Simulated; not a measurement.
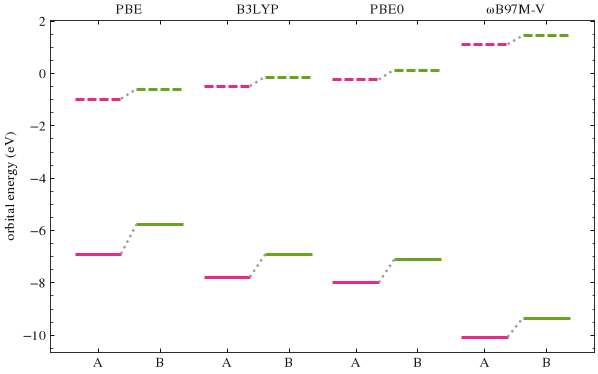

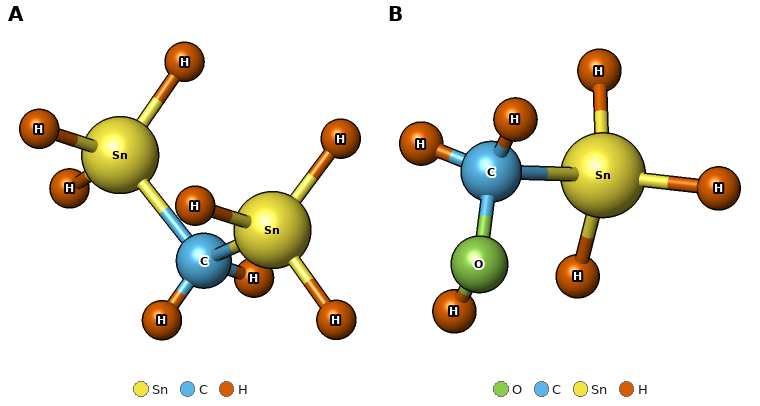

One change: A, CH₈Sn₂ (SMILES [SnH3][CH2][SnH3]), becomes B, CH₆OSn (SMILES O[CH2][SnH3]). SnH₃ on C is replaced by OH. HOMO (solid) and LUMO (dashed) computed in def2-TZVPP at PBE0-D4/def2-TZVP geometries, both minima by their frequencies, gas phase. Empty levels above zero depend strongly on the basis.

What does the change do to HOMO and LUMO?

PBE: the HOMO rises by 1.12 eV, the LUMO rises by 0.37 eV, and the separation goes from 5.93 to 5.17 eV. B3LYP: the HOMO rises by 0.87 eV, the LUMO rises by 0.35 eV, and the separation goes from 7.30 to 6.78 eV. PBE0: the HOMO rises by 0.88 eV, the LUMO rises by 0.38 eV, and the separation goes from 7.76 to 7.26 eV. ωB97M-V: the HOMO rises by 0.74 eV, the LUMO rises by 0.34 eV, and the separation goes from 11.19 to 10.79 eV.

Do the functionals agree on the effect?

They agree on the direction for both levels; the HOMO shift lies between 0.74 and 1.12 eV and the LUMO shift between 0.34 and 0.38 eV, while the separations themselves differ by up to 5.6 eV between functionals.

Known limits of this run: core potentials past krypton; spin-orbit coupling is left out, and with Sn it can shift these values.
